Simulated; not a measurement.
**C6H4F2 (SMILES Fc1cccc(F)c1): HF/STO-3G**

Aim: the electronic atomisation energy of C6H4F2 at HF/STO-3G, from 4 runs. 

The calculation is run with an electronic-structure code.

33 further runs of the same task are left out: 33 set aside as unsound or not needed. Runs told in other sessions of the task aren't counted.

## (1) Starting point

C6H4F2 has 12 atoms, charge 0, and is taken as a singlet. SMILES: `Fc1cccc(F)c1`. The shape is that of a PBE0-D4/def2-TZVP optimisation.

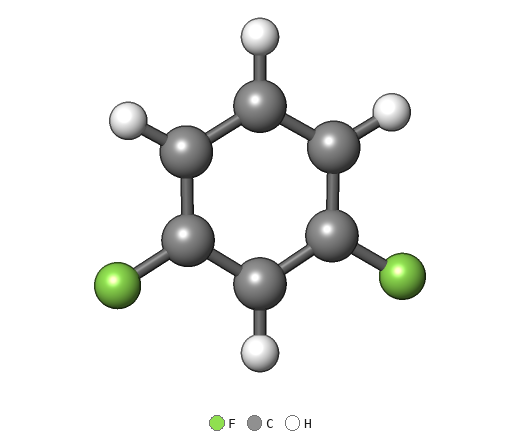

The structure, seen from a chosen angle (fluorine green, carbon grey, hydrogen white).

## (2) A single-point energy at HF/STO-3G

run.yaml

```yaml
crystal:
  periodic: [false, false, false]
  atoms:
    - {symbol: F, position_ang: [0.619220, -1.614780, 2.055810]}
    - {symbol: C, position_ang: [0.322940, -0.807060, 1.033310]}
    - {symbol: C, position_ang: [1.302290, 0.029170, 0.533120]}
    - {symbol: C, position_ang: [0.976280, 0.860160, -0.528010]}
    - {symbol: C, position_ang: [-0.297180, 0.856390, -1.076710]}
    - {symbol: C, position_ang: [-1.238430, 0.000440, -0.538180]}
    - {symbol: F, position_ang: [-2.470910, -0.016650, -1.054340]}
    - {symbol: C, position_ang: [-0.958450, -0.844460, 0.518360]}
    - {symbol: H, position_ang: [2.291500, 0.021050, 0.971580]}
    - {symbol: H, position_ang: [1.729470, 1.523770, -0.935360]}
    - {symbol: H, position_ang: [-0.566230, 1.499010, -1.904650]}
    - {symbol: H, position_ang: [-1.710490, -1.507050, 0.925080]}
basis:
  gaussian: {orbitals: STO-3G}
hamiltonian: {xc: hf}
accuracy: high
output: {orbitals: {seedname: orbitals}}
```

Started as:

```sh
dft run run.yaml --threads 1 --pin off --max-ram 3480MiB --events-out events.jsonl --progress --plain --runs-dir runs
```

What it wrote:

```text
Warning: RAYON_NUM_THREADS=1 ignored (pool sized by the plan → 1); use --threads N
Functional definition: HF
  name "HF"
  exchange = exact_x
  correlation = 0
983 factors; integrals over basis functions are off by at most 2.3e-8 eV
mean field evaluation 1: about -11501.4792 eV, gradient 3.1e1 eV
mean field evaluation 2: about -11501.8293 eV, gradient 3.1e1 eV
mean field evaluation 4: about -11505.1827 eV, gradient 2.5e0 eV
mean field evaluation 8: about -11505.2104 eV, gradient 4.6e-4 eV
mean field -11505.21043810 eV, -422.8086850884 hartree, gradient 2.4e-8 eV, S^2 0.000000; 0 other end points of the search recorded, 0 dependent functions left out
reference -11505.21043810 eV, -422.8086850884 hartree; 29, 29 occupied and 15, 15 virtual orbitals, 983 factors
Total energy: -11505.21043810 eV, -422.8086850884 hartree
```

Run time: 0.76 s. Hardware: 1 thread of Arm Neoverse V2, shared host; peak memory 0.1 GiB.

## (3) The C atom at the same level

in.yaml

```yaml
crystal:
  periodic: [false, false, false]
  atoms:
    - {symbol: C, position_ang: [0.000000, 0.000000, 0.000000]}
basis:
  gaussian: {orbitals: STO-3G}
magnetization: {spin_polarized: true, initial_magnetization: 2}
hamiltonian: {xc: hf}
accuracy: high
```

Run the same way, it converges to -37.19839 Eh (log not shown).

## (4) The F atom, same level

in.yaml

```yaml
crystal:
  periodic: [false, false, false]
  atoms:
    - {symbol: F, position_ang: [0.000000, 0.000000, 0.000000]}
basis:
  gaussian:
    orbitals: STO-3G
magnetization:
  spin_polarized: true
  initial_magnetization: 1
hamiltonian:
  xc: hf
accuracy: high
```

Run the same way, it converges to -97.98651 Eh (log not shown).

## (5) The H atom, same level

molecule.yaml

```yaml
crystal:
  periodic: [false, false, false]
  atoms:
    - {symbol: H, position_ang: [0.000000, 0.000000, 0.000000]}
basis:
  gaussian:
    orbitals: STO-3G
accuracy: high
magnetization:
  spin_polarized: true
  initial_magnetization: 1
hamiltonian:
  xc: hf
```

Run the same way, it converges to -0.46658 Eh (log not shown).

## (6) Outcome

Level: HF/STO-3G.

```
                     quantity          value
       molecule: total energy  -422.80869 Eh
        molecule: HOMO energy       -7.42 eV
        molecule: LUMO energy        6.87 eV
      molecule: HOMO–LUMO gap       14.28 eV
         C atom: total energy   -37.19839 Eh
                 C atom: ⟨S²⟩          2.000
         F atom: total energy   -97.98651 Eh
                 F atom: ⟨S²⟩          0.750
         H atom: total energy    -0.46658 Eh
                 H atom: ⟨S²⟩          0.750
electronic atomisation energy      48.409 eV
```

What this shows: Taking the molecule apart into free atoms costs 48.41 eV (4671 kJ/mol), before zero-point energy and without spin-orbit coupling. Hartree–Fock lacks the correlation of the bonding pairs, which as a rule makes this value much too low; in minimal bases other errors can mask that. In a minimal basis such a difference can be off by several eV, whatever the method.
